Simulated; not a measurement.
# NbAl3Pb: one candidate structure, part 2 of 3

Aim: relax NbAl3Pb from this start, KNbO3 type (P4mm, No. 99), and see where it ends.

DFT PBE, scalar-relativistic, plane waves, PAW.

### 3 Rough relaxation on the coarse mesh

Input file input.yaml:

```yaml
crystal:
  lattice:
    - [4.2789011953, 0.0, 0.0]
    - [0.0, 4.2789011953, 0.0]
    - [0.0, 0.0, 4.3506445337]
  atoms:
    - { symbol: Al, position: [0.5, 0.5, 0.044] }
    - { symbol: Al, position: [0.5, 0.0, 0.54] }
    - { symbol: Al, position: [0.0, 0.5, 0.54] }
    - { symbol: Nb, position: [0.0, 0.0, 0.018] }
    - { symbol: Pb, position: [0.5, 0.5, 0.5] }
basis:
  ecutwfc: 420
kpoints:
  mp_grid: { grid: [4, 4, 4] }
hamiltonian:
  xc: pbe
scf:
  occupations: { method: gaussian, width: 0.1 }
  lower_state_search: "off"
output:
  forces: true
  stress: true
  eigenvalues: true
relax:
  adjacent_minimum: "off"
  f_tol: 0.04
  max_steps: 70
  cell: { stress_tol: 0.4 }
```

The run is started by

```console
> dft run input.yaml --threads 1 --pin off --max-ram 2560MiB --backend cpu --events-out ev --progress --plain --runs-dir out
```

What it wrote:

```text
Warning: RAYON_NUM_THREADS=1 ignored (pool sized by the plan → 1); use --threads N
Engine: dft, x86_64-unknown-linux-gnu
Pseudopotentials: kind: paw
Pseudopotential: Al, paw, valence charge 3, recommended cutoff 420 eV (normal), Al.paw
Pseudopotential: Nb, paw, valence charge 13, recommended cutoff 420 eV (normal), Nb.paw
Pseudopotential: Pb, paw, valence charge 14, recommended cutoff 420 eV (normal), Pb.paw
Functional definition: PBE
  parameter kappa = 0.804
  parameter beta = 0.06672455060314922
  exchange = pbe_x(kappa = kappa, mu = beta*pi^2/3)
  correlation = pbe_c(beta = beta)
Crystal: 5 atoms, lattice volume = 79.656 Å³
Basis set: ecut = 420 eV, 1559 PW (Γ), exchange–correlation on 60×60×60 points (8 copies of the dense FFT grid, shifted against one another)
Bands: 23, of which v1, the nominal top of the filled ones, is band 18 counted from 1 (17 counted from 0)
Symmetry: 8 space group operations
Space group: P4mm (ITA 99), of the structure as read, at distance tolerance 4.3e-5 Å
k-points: 18 of 64 (time reversal used)
Non-local potential: Al, projectors of the file, l = 0: 2, l = 1: 2, l = 2: 1
Non-local potential: Nb, projectors of the file, l = 0: 3, l = 1: 2, l = 2: 2, l = 3: 1
Non-local potential: Pb, projectors of the file, l = 0: 2, l = 1: 2, l = 2: 2, l = 3: 2
PAW form: soft (Blöchl's): semilocal exchange-correlation on the pseudo side does not see the compensation charge
PAW one-centre angular grid: Al, 110 points (default); XC on 64 Gauss nodes
PAW one-centre angular grid: Nb, 590 points (default); XC on 64 Gauss nodes
PAW one-centre angular grid: Pb, 590 points (default); XC on 64 Gauss nodes
Initial density: superposition of atomic densities (neutral atoms: chi_scale 0, normalization atom), corrected by the library's trained network
Initial wavefunctions: pseudopotential atomic-orbital guess
Functional: x = pbe(κ = 0.804, μ = 0.2195149727645171), c = pbe(β = 0.06672455060314922)
SCF iter   1: F=—  HF=-18054.110897 eV  |F-HF|=—  |Δ(HF+E_count)|=         —  Δρ=1.42e-2  dr2=2.79e-1  ethr=1.77e-3  ⟨swp⟩=8.7  Hψ=2607  notcnv=0
preconditioner: auto → Kerker (q_TF=auto, 2.390 Å⁻¹)  [metal: Δε(μ)=0.027 eV  Ē_g=11.976 eV  σ=0.100 eV  W_gap=0.15  n_scr=18 (ndim 8)  ℏωp=22.0 eV  f_vac=0.000  D(μ)=5.58/eV (n_scr^D=64)]
SCF iter   2: F=—  HF=-18054.086570 eV  |F-HF|=—  |Δ(HF+E_count)|=   2.43e-2  Δρ=7.13e-3  dr2=6.47e-2  ethr=7.75e-4  ⟨swp⟩=1.4  Hψ=569  notcnv=0  defer=1
SCF iter   3: F=—  HF=-18054.079343 eV  |F-HF|=—  |Δ(HF+E_count)|=   7.23e-3  Δρ=1.01e-3  dr2=1.14e-3  ethr=1.80e-4  ⟨swp⟩=2.0  Hψ=489  notcnv=0  defer=1
SCF iter   4: F=—  HF=-18054.079171 eV  |F-HF|=—  |Δ(HF+E_count)|=   1.72e-4  Δρ=1.61e-4  dr2=3.29e-5  ethr=3.18e-6  ⟨swp⟩=2.2  Hψ=584  notcnv=0  defer=1
SCF iter   5: F=—  HF=-18054.078880 eV  |F-HF|=—  |Δ(HF+E_count)|=   2.91e-4  Δρ=4.68e-5  dr2=1.48e-6  ethr=9.15e-8  ⟨swp⟩=2.2  Hψ=653  notcnv=0  defer=1
SCF iter   6: F=-18054.078880 eV  HF=-18054.078880 eV  |F-HF|=3.65e-8  |Δ(HF+E_count)|=   2.53e-7  Δρ=1.01e-5  dr2=8.92e-8  ethr=2.78e-10  ⟨swp⟩=10.4  Hψ=2496  notcnv=0
SCF 1 converged in 6 iterations: F = -18054.078880 eV  dr2 = 8.92e-8
relax step   1: F+E_penalty+E_count = -18054.07888003 eV  Δ(F+E_penalty+E_count) = +0.000e0 eV  max|allowed force component| = 1.109e1 eV/Å  Δτ_max = 0.0000 Å  P = +74.316 GPa  Ω = 79.656 Å³  (6 SCF iters, dr2 threshold 1.00e-7 eV, accepted)
Crystal: 5 atoms, lattice volume = 91.486 Å³
Basis set: ecut = 420 eV, 1799 PW (Γ), exchange–correlation on 60×60×60 points (8 copies of the dense FFT grid, shifted against one another)
Initial density: handed on by an earlier stage of this run
Initial wavefunctions: those handed on with the density
iter 1 solved again at ethr=6.71e-4 eV; its pass at ethr=3.10e-3 eV (dr2=2.41e-1 eV) is discarded
SCF iter   1: F=—  HF=-18059.129859 eV  |F-HF|=—  |Δ(HF+E_count)|=         —  Δρ=1.23e-2  dr2=2.46e-1  ethr=6.71e-4  ⟨swp⟩=1.2  Hψ=2837  notcnv=0
preconditioner: auto → Kerker (q_TF=auto, 2.336 Å⁻¹)  [metal: Δε(μ)=0.015 eV  Ē_g=11.306 eV  σ=0.100 eV  W_gap=0.09  n_scr=18 (ndim 8)  ℏωp=20.5 eV  f_vac=0.000  D(μ)=7.07/eV (n_scr^D=80)]
SCF iter   2: F=—  HF=-18059.075181 eV  |F-HF|=—  |Δ(HF+E_count)|=   5.47e-2  Δρ=6.63e-3  dr2=7.29e-2  ethr=6.71e-4  ⟨swp⟩=2.1  Hψ=493  notcnv=0
SCF iter   3: F=—  HF=-18059.054058 eV  |F-HF|=—  |Δ(HF+E_count)|=   2.11e-2  Δρ=1.42e-3  dr2=1.89e-3  ethr=2.02e-4  ⟨swp⟩=2.1  Hψ=719  notcnv=0
SCF iter   4: F=—  HF=-18059.053615 eV  |F-HF|=—  |Δ(HF+E_count)|=   4.43e-4  Δρ=2.50e-4  dr2=9.34e-5  ethr=5.24e-6  ⟨swp⟩=2.0  Hψ=575  notcnv=0
SCF iter   5: F=—  HF=-18059.053539 eV  |F-HF|=—  |Δ(HF+E_count)|=   7.59e-5  Δρ=6.01e-5  dr2=2.97e-6  ethr=2.59e-7  ⟨swp⟩=2.0  Hψ=574  notcnv=0
SCF iter   6: F=-18059.053539 eV  HF=-18059.053539 eV  |F-HF|=3.12e-8  |Δ(HF+E_count)|=   4.49e-8  Δρ=1.14e-5  dr2=1.37e-7  ethr=1.39e-9  ⟨swp⟩=8.6  Hψ=2285  notcnv=0
SCF 2 converged in 6 iterations: F = -18059.053539 eV  dr2 = 1.37e-7
relax step   2: F+E_penalty+E_count = -18059.05353885 eV  Δ(F+E_penalty+E_count) = -4.975e0 eV  max|allowed force component| = 2.556e0 eV/Å  Δτ_max = 0.1396 Å  P = +38.456 GPa  Ω = 91.486 Å³  energy of the carried Pulay correction = -3.723e-3 eV  (6 SCF iters, dr2 threshold 5.00e-7 eV, accepted)
Crystal: 5 atoms, lattice volume = 104.981 Å³
Basis set: ecut = 420 eV, 2055 PW (Γ), exchange–correlation on 60×60×60 points (8 copies of the dense FFT grid, shifted against one another)
iter 1 solved again at ethr=7.94e-4 eV; its pass at ethr=3.10e-3 eV (dr2=2.86e-1 eV) is discarded
SCF iter   1: F=—  HF=-18062.203421 eV  |F-HF|=—  |Δ(HF+E_count)|=         —  Δρ=1.25e-2  dr2=2.91e-1  ethr=7.94e-4  ⟨swp⟩=1.0  Hψ=2782  notcnv=0
preconditioner: auto → Kerker (q_TF=auto, 2.283 Å⁻¹)  [metal: Δε(μ)=0.006 eV  Ē_g=5.265 eV  σ=0.100 eV  W_gap=0.03  n_scr=18 (ndim 8)  ℏωp=15.4 eV  f_vac=0.000  D(μ)=9.38/eV (n_scr^D=122)]
SCF iter   2: F=—  HF=-18062.154368 eV  |F-HF|=—  |Δ(HF+E_count)|=   4.91e-2  Δρ=7.10e-3  dr2=8.93e-2  ethr=7.94e-4  ⟨swp⟩=1.8  Hψ=439  notcnv=0
SCF iter   3: F=—  HF=-18062.133756 eV  |F-HF|=—  |Δ(HF+E_count)|=   2.06e-2  Δρ=1.35e-3  dr2=2.34e-3  ethr=2.48e-4  ⟨swp⟩=2.1  Hψ=682  notcnv=0
SCF iter   4: F=—  HF=-18062.133375 eV  |F-HF|=—  |Δ(HF+E_count)|=   3.81e-4  Δρ=2.91e-4  dr2=1.33e-4  ethr=6.50e-6  ⟨swp⟩=2.4  Hψ=580  notcnv=0
SCF iter   5: F=—  HF=-18062.133168 eV  |F-HF|=—  |Δ(HF+E_count)|=   2.07e-4  Δρ=7.75e-5  dr2=6.48e-6  ethr=3.69e-7  ⟨swp⟩=2.6  Hψ=706  notcnv=0
SCF iter   6: F=-18062.133168 eV  HF=-18062.133168 eV  |F-HF|=1.20e-7  |Δ(HF+E_count)|=   3.31e-7  Δρ=1.83e-5  dr2=3.97e-7  ethr=1.39e-9  ⟨swp⟩=8.2  Hψ=2259  notcnv=0
the search or the solves at the SCF's close seem to have found levels that the self-consistency loop had missed (the run counts 1). By its estimate they hold under 1e-12 electrons; where the run keeps them, the occupations were computed again with them
SCF 3 converged in 6 iterations: F = -18062.133168 eV  dr2 = 3.97e-7
relax step   3: F+E_penalty+E_count = -18062.13316783 eV  Δ(F+E_penalty+E_count) = -3.080e0 eV  max|allowed force component| = 4.010e0 eV/Å  Δτ_max = 0.1113 Å  P = +16.057 GPa  Ω = 104.981 Å³  energy of the carried Pulay correction = -7.392e-3 eV  (6 SCF iters, dr2 threshold 5.00e-7 eV, accepted)
[... from here on, the SCF cycles and remarks between the steps are left out ...]
relax step   4: F+E_penalty+E_count = -18064.58204857 eV  Δ(F+E_penalty+E_count) = -2.449e0 eV  max|allowed force component| = 3.986e0 eV/Å  Δτ_max = 0.1953 Å  P = +4.274 GPa  Ω = 113.287 Å³  energy of the carried Pulay correction = -9.400e-3 eV  (7 SCF iters, dr2 threshold 5.00e-7 eV, accepted)
relax step   5: F+E_penalty+E_count = -18066.24629128 eV  Δ(F+E_penalty+E_count) = -1.664e0 eV  max|allowed force component| = 2.011e0 eV/Å  Δτ_max = 0.1960 Å  P = -1.677 GPa  Ω = 117.374 Å³  energy of the carried Pulay correction = -1.033e-2 eV  (7 SCF iters, dr2 threshold 5.00e-7 eV, accepted)
relax step   6: F+E_penalty+E_count = -18067.14737698 eV  Δ(F+E_penalty+E_count) = -9.011e-1 eV  max|allowed force component| = 1.036e0 eV/Å  Δτ_max = 0.0886 Å  P = -3.268 GPa  Ω = 116.783 Å³  energy of the carried Pulay correction = -1.020e-2 eV  (7 SCF iters, dr2 threshold 5.00e-7 eV, accepted)
relax step   7: F+E_penalty+E_count = -18067.82548795 eV  Δ(F+E_penalty+E_count) = -6.781e-1 eV  max|allowed force component| = 6.872e-1 eV/Å  Δτ_max = 0.0786 Å  P = -2.938 GPa  Ω = 114.572 Å³  energy of the carried Pulay correction = -9.696e-3 eV  (7 SCF iters, dr2 threshold 5.00e-7 eV, accepted)
relax step   8: F+E_penalty+E_count = -18068.35567494 eV  Δ(F+E_penalty+E_count) = -5.302e-1 eV  max|allowed force component| = 7.743e-1 eV/Å  Δτ_max = 0.0911 Å  P = -1.966 GPa  Ω = 111.310 Å³  energy of the carried Pulay correction = -8.938e-3 eV  (7 SCF iters, dr2 threshold 5.00e-7 eV, accepted)
relax step   9: F+E_penalty+E_count = -18068.88124773 eV  Δ(F+E_penalty+E_count) = -5.256e-1 eV  max|allowed force component| = 4.082e-1 eV/Å  Δτ_max = 0.0931 Å  P = -2.894 GPa  Ω = 106.826 Å³  energy of the carried Pulay correction = -7.853e-3 eV  (6 SCF iters, dr2 threshold 5.00e-7 eV, accepted)
relax step  10: F+E_penalty+E_count = -18069.16419757 eV  Δ(F+E_penalty+E_count) = -2.829e-1 eV  max|allowed force component| = 3.996e-1 eV/Å  Δτ_max = 0.0501 Å  P = +1.914 GPa  Ω = 98.123 Å³  energy of the carried Pulay correction = -5.596e-3 eV  (7 SCF iters, dr2 threshold 5.00e-7 eV, accepted)
relax step  11: F+E_penalty+E_count = -18069.18553814 eV  Δ(F+E_penalty+E_count) = -2.134e-2 eV  max|allowed force component| = 4.322e-1 eV/Å  Δτ_max = 0.0167 Å  P = -1.471 GPa  Ω = 99.302 Å³  energy of the carried Pulay correction = -5.914e-3 eV  (6 SCF iters, dr2 threshold 5.00e-7 eV, accepted)
relax step  12: F+E_penalty+E_count = -18069.19623851 eV  Δ(F+E_penalty+E_count) = -1.070e-2 eV  max|allowed force component| = 4.148e-1 eV/Å  Δτ_max = 0.0524 Å  P = +0.571 GPa  Ω = 97.558 Å³  energy of the carried Pulay correction = -5.442e-3 eV  (7 SCF iters, dr2 threshold 5.00e-7 eV, accepted)
relax step  13: F+E_penalty+E_count = -18069.22077886 eV  Δ(F+E_penalty+E_count) = -2.454e-2 eV  max|allowed force component| = 1.510e-2 eV/Å  Δτ_max = 0.0289 Å  P = +0.019 GPa  Ω = 98.468 Å³  energy of the carried Pulay correction = -5.689e-3 eV  (6 SCF iters, dr2 threshold 5.00e-7 eV, accepted)
relax step  14: F+E_penalty+E_count = -18069.86242810 eV  Δ(F+E_penalty+E_count) = -6.416e-1 eV  max|allowed force component| = 8.040e-2 eV/Å  Δτ_max = 0.0000 Å  P = +5.553 GPa  Ω = 98.468 Å³  stress off target by 1.54e1 GPa  SCF on the basis re-selected at this cell (its energy is not comparable with the rows above)  (7 SCF iters)
relax step  15: F+E_penalty+E_count = -18070.15834279 eV  Δ(F+E_penalty+E_count) = -2.959e-1 eV  max|allowed force component| = 5.090e-2 eV/Å  Δτ_max = 0.0316 Å  P = +4.289 GPa  Ω = 100.602 Å³  energy of the carried Pulay correction = -5.883e-4 eV  (6 SCF iters, dr2 threshold 5.00e-7 eV, accepted)
relax step  16: F+E_penalty+E_count = -18070.37300205 eV  Δ(F+E_penalty+E_count) = -2.147e-1 eV  max|allowed force component| = 9.118e-2 eV/Å  Δτ_max = 0.0200 Å  P = +3.208 GPa  Ω = 102.144 Å³  energy of the carried Pulay correction = -1.065e-3 eV  (6 SCF iters, dr2 threshold 5.00e-7 eV, accepted)
relax step  17: F+E_penalty+E_count = -18070.48896612 eV  Δ(F+E_penalty+E_count) = -1.160e-1 eV  max|allowed force component| = 1.621e-1 eV/Å  Δτ_max = 0.0103 Å  P = +0.810 GPa  Ω = 105.281 Å³  energy of the carried Pulay correction = -2.259e-3 eV  (7 SCF iters, dr2 threshold 5.00e-7 eV, accepted)
relax step  18: F+E_penalty+E_count = -18070.54109735 eV  Δ(F+E_penalty+E_count) = -5.213e-2 eV  max|allowed force component| = 4.836e-2 eV/Å  Δτ_max = 0.0409 Å  P = +0.886 GPa  Ω = 106.879 Å³  energy of the carried Pulay correction = -2.956e-3 eV  (6 SCF iters, dr2 threshold 5.00e-7 eV, accepted)
relax step  19: F+E_penalty+E_count = -18070.54505126 eV  Δ(F+E_penalty+E_count) = -3.954e-3 eV  max|allowed force component| = 3.401e-2 eV/Å  Δτ_max = 0.0376 Å  P = -0.646 GPa  Ω = 110.317 Å³  energy of the carried Pulay correction = -4.767e-3 eV  (6 SCF iters, dr2 threshold 5.00e-7 eV, accepted)
relax step  20: F+E_penalty+E_count = -18070.55109852 eV  Δ(F+E_penalty+E_count) = -6.047e-3 eV  max|allowed force component| = 2.530e-2 eV/Å  Δτ_max = 0.0168 Å  P = +0.019 GPa  Ω = 108.728 Å³  energy of the carried Pulay correction = -3.877e-3 eV  (6 SCF iters, dr2 threshold 5.00e-7 eV, accepted)
Basis set: ecut = 420 eV, 2153 PW (Γ), exchange–correlation on 54×54×100 points (8 copies of the dense FFT grid, shifted against one another)
iter 1 solved again at ethr=1.93e-7 eV; its pass at ethr=3.10e-3 eV (dr2=6.94e-5 eV) is discarded
SCF iter   1: F=—  HF=-18070.564263 eV  |F-HF|=—  |Δ(HF+E_count)|=         —  Δρ=2.53e-4  dr2=1.39e-5  ethr=1.93e-7  ⟨swp⟩=3.3  Hψ=3310  notcnv=0
preconditioner: auto → Kerker (q_TF=auto, 2.269 Å⁻¹)  [metal: Δε(μ)=0.070 eV  Ē_g=10.105 eV  σ=0.100 eV  W_gap=0.38  n_scr=16 (ndim 8)  ℏωp=18.8 eV  f_vac=0.000  D(μ)=3.59/eV (n_scr^D=28)]
SCF iter   2: F=—  HF=-18070.564373 eV  |F-HF|=—  |Δ(HF+E_count)|=   1.11e-4  Δρ=1.35e-4  dr2=3.63e-6  ethr=3.86e-8  ⟨swp⟩=2.6  Hψ=611  notcnv=0
SCF iter   3: F=—  HF=-18070.564397 eV  |F-HF|=—  |Δ(HF+E_count)|=   2.38e-5  Δρ=8.85e-6  dr2=7.86e-8  ethr=1.01e-8  ⟨swp⟩=2.0  Hψ=666  notcnv=0
SCF iter   4: F=—  HF=-18070.564397 eV  |F-HF|=—  |Δ(HF+E_count)|=   5.73e-8  Δρ=1.94e-6  dr2=1.13e-8  ethr=2.18e-10  ⟨swp⟩=2.4  Hψ=638  notcnv=0
iter 5 did not close the SCF: its close was put off for the readings that it lacked (scf_convergence_deferred on its scf_iter line)
SCF iter   5: F=-18070.564397 eV  HF=-18070.564397 eV  |F-HF|=3.57e-10  |Δ(HF+E_count)|=   1.15e-9  Δρ=7.04e-7  dr2=1.71e-9  ethr=3.13e-11  ⟨swp⟩=2.0  Hψ=476  notcnv=0
SCF iter   6: F=-18070.564397 eV  HF=-18070.564397 eV  |F-HF|=2.18e-11  |Δ(HF+E_count)|=  2.26e-10  Δρ=2.33e-7  dr2=1.25e-10  ethr=4.74e-12  ⟨swp⟩=3.7  Hψ=1778  notcnv=0
SCF 21 converged in 6 iterations: F = -18070.564397 eV  dr2 = 1.25e-10
relax step  21: F+E_penalty+E_count = -18070.56439727 eV  Δ(F+E_penalty+E_count) = -1.330e-2 eV  max|allowed force component| = 2.480e-2 eV/Å  Δτ_max = 0.0000 Å  P = +0.119 GPa  Ω = 108.728 Å³  stress off target by 2.02e-1 GPa  SCF on the basis re-selected at this cell (its energy is not comparable with the rows above)  (6 SCF iters)
basis re-selected at this cell: Δ(F+E_penalty+E_count) = -1.330e-2 eV, ΔP = +0.100 GPa vs the last step (what re-selecting the basis moved, of the pressure what is left beyond the Pulay correction that the steps carried, after the strain that the cell walked since its last selection, with what the two solves' SCF thresholds leave and, on support functions, any second-order correction that the steps lacked; it is no measure of the basis error at this ecutwfc). The dense FFT grid was sized anew with the basis: this SCF ran on 27×27×50 points, the steps before it on 27×27×45, so part of this shift can come from that change (see relax.cell in the input reference). This SCF's stress stands 2.02e-1 GPa from its target on what of the cell is left free (relax.cell.stress_tol is 4.00e-1 GPa) and its largest allowed force component is 2.48e-2 eV/Å (relax.f_tol is 4.00e-2 eV/Å): within both
SCF converged after 6 iterations
Free energy (F): -18070.564397 eV
Harris-Foulkes:  -18070.564397 eV  (|F-HF|=2.18e-11)
Internal energy: -18070.546466 eV  (E = F + TS)
E sigma→0 (E₀):  -18070.555432 eV
Entropy (-TS):   -0.017931 eV (-3.586 meV/atom)
Fermi energy:    8.863920 eV
--- Per-component energies (eV) ---
  E_band       = -201.207444
  E_kinetic    = 750.907004
  E_local      = -2427.562354  (includes V_loc(G=0)·N_el)
  E_nonlocal   = 502.658052
  E_hartree    = 929.235932
  E_xc         = -513.702665
  E_vxc        = -429.963564  (∫ρ·V_xc dr)
  E_paw        = -14882.914593  (= ΣΔE_a)
  E_vpaw       = -455.718577  (= ΣTr[D̂ρ^β])
  E_aug_tail   = 0.000051  (compensation charges beyond the density's cutoff)
  E_ewald      = -2429.167893
  E_smearing   = -0.017931  (= −TS)
  E_closure    = -0.000000  (closes the sum)
  Σ components = -18070.564397   (vs F -18070.564397, Δ=0.00e0)
--- Forces (eV/Å), atoms counted from 1 ---
  atom   1  Al    -0.00000000    -0.00000000    -0.01714391
  atom   2  Al     0.00000000     0.00000000     0.02016803
  atom   3  Al    -0.00000000    -0.00000000     0.02016803
  atom   4  Nb     0.00000000     0.00000000    -0.02480408
  atom   5  Pb    -0.00000000    -0.00000000     0.00161155
  max |Σ_I F_I| component: 3.73e-7 eV/Å
--- Stress (GPa, compression-positive) ---
        0.077549       0.000000      -0.000000
        0.000000       0.077549       0.000000
       -0.000000       0.000000       0.201674
  P = ⅓ Tr σ = 0.1189 GPa (1.189 kbar)
--- Band table (eV; the first three rows and the last of 18) ---
  k-point 0: bands = ["-45.6867", "-21.8349", "-21.7690", "-21.7690", "-7.6276", "-7.5880", "-7.5403", "-7.5403", "-7.4722", "-1.2568", "1.2409", "2.8890", "6.5823", "7.5976", "7.5976", "7.9776", "9.2703", "9.8359", "9.8359", "10.2450", "11.6015", "12.1400", "12.1400"]
  k-point 1: bands = ["-45.6867", "-21.8349", "-21.7690", "-21.7690", "-7.6270", "-7.5880", "-7.5403", "-7.5403", "-7.4722", "-1.1241", "0.6285", "3.8141", "6.5839", "7.3685", "7.5641", "7.5641", "9.2701", "9.9581", "10.0717", "10.0717", "11.5444", "11.6423", "11.6423"]
  k-point 2: bands = ["-45.6867", "-21.8349", "-21.7690", "-21.7690", "-7.6264", "-7.5880", "-7.5403", "-7.5403", "-7.4722", "-0.9269", "0.1370", "4.9440", "6.3215", "6.5855", "7.5326", "7.5326", "9.2698", "9.8742", "10.4939", "10.4939", "11.0423", "11.0423", "11.3575"]
  k-point 17: bands = ["-45.6824", "-21.8248", "-21.8160", "-21.8160", "-7.5789", "-7.5773", "-7.5773", "-7.5356", "-7.4334", "1.4018", "2.8311", "4.1854", "4.1854", "5.6512", "6.7951", "6.7951", "7.9891", "8.8088", "8.8088", "8.8285", "10.1161", "10.7356", "10.7663"]
--- Relaxed structure (19 steps of the walk, 19 accepted, 2 SCFs on fresh bases) ---
  F+E_penalty+E_count = -18070.56439727 eV   max|allowed force component| = 2.480e-2 eV/Å   (the final SCF, on the basis selected at the relaxed cell)
  cell:  # Å, volume = 108.7283 Å³
    - [3.8863776369254364, -3.01657362477408e-33, 3.006997200568448e-32]
    - [-1.48434575187296e-33, 3.8863776369254364, 0.0]
    - [3.0574148213270664e-32, 0.0, 7.198676405910886]
  atoms:
    - { symbol: Al, position: [0.5000000000000001, 0.5000000000000001, -0.03584886186585991] }
    - { symbol: Al, position: [0.5000000000000001, 8.552847072295026e-50, 0.6840134172880811] }
    - { symbol: Al, position: [3.35534877460348e-33, 0.5000000000000001, 0.6840134172880811] }
    - { symbol: Nb, position: [-9.845919690724947e-35, 3.2944368572595385e-83, -0.04491988799635026] }
    - { symbol: Pb, position: [0.5000000000000001, 0.5000000000000001, 0.35474191528604865] }
```

It took 58 s on 1 thread of Oxide Virtual Turin-like (Zen 5), shared host; peak memory 0.41 GiB.

Step by step:

| step | energy from step 1 (eV/cell) | largest force component (eV/Å) | pressure (GPa) | volume (Å³) |
| --- | --- | --- | --- | --- |
| 1 | 0.0000 | 11.0886 | 74.32 | 79.66 |
| 2 | -4.9747 | 2.5561 | 38.46 | 91.49 |
| 3 | -8.0543 | 4.0102 | 16.06 | 104.98 |
| 4 | -10.5032 | 3.9858 | 4.27 | 113.29 |
| 5 | -12.1674 | 2.0107 | -1.68 | 117.37 |
| 6 | -13.0685 | 1.0363 | -3.27 | 116.78 |
| 7 | -13.7466 | 0.6872 | -2.94 | 114.57 |
| 8 | -14.2768 | 0.7743 | -1.97 | 111.31 |
| 9 | -14.8024 | 0.4082 | -2.89 | 106.83 |
| 10 | -15.0853 | 0.3996 | 1.91 | 98.12 |
| 11 | -15.1067 | 0.4322 | -1.47 | 99.30 |
| 12 | -15.1174 | 0.4148 | 0.57 | 97.56 |
| 13 | -15.1419 | 0.0151 | 0.02 | 98.47 |
| 14 | -15.7835 | 0.0804 | 5.55 | 98.47 |
| 15 | -16.0795 | 0.0509 | 4.29 | 100.60 |
| 16 | -16.2941 | 0.0912 | 3.21 | 102.14 |
| 17 | -16.4101 | 0.1621 | 0.81 | 105.28 |
| 18 | -16.4622 | 0.0484 | 0.89 | 106.88 |
| 19 | -16.4662 | 0.0340 | -0.65 | 110.32 |
| 20 | -16.4722 | 0.0253 | 0.02 | 108.73 |
| 21 | -16.4855 | 0.0248 | 0.12 | 108.73 |

Step 1 is the start. Steps 14, 21 each repeat the geometry before them on a plane-wave basis chosen anew, so the energy can jump there without any move.

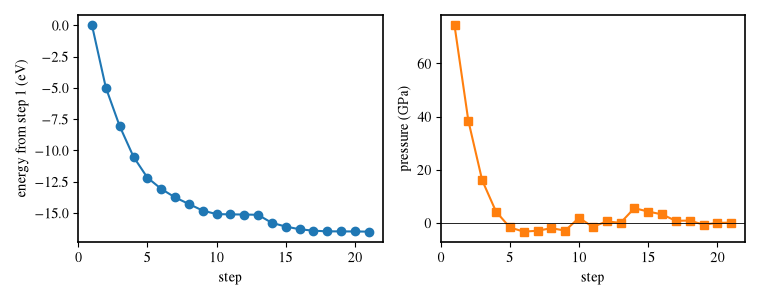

Energy and pressure along the relaxation.

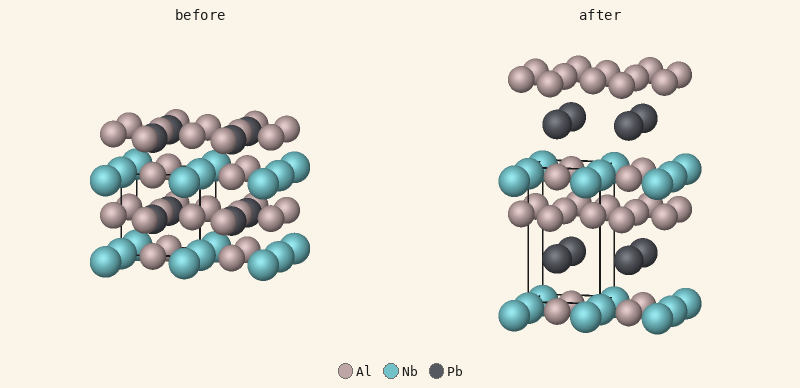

The structure before (left) and after (right) the relaxation, drawn at the same scale.

|  | before | after | change |
| --- | --- | --- | --- |
| a (Å) | 4.279 | 3.886 | -9.2 % |
| b (Å) | 4.279 | 3.886 | -9.2 % |
| c (Å) | 4.351 | 7.199 | +65.5 % |
| volume (Å³/atom) | 15.93 | 21.75 | +36.5 % |
| shortest distance (Å) | 1.984 | 2.748 | +38.5 % |
| space group (0.01 Å) | P4mm | P4mm | same |

The run keeps the 8 symmetry operations of the start, so it could not have lowered the symmetry.

(Part 2 of 3 ends here.)
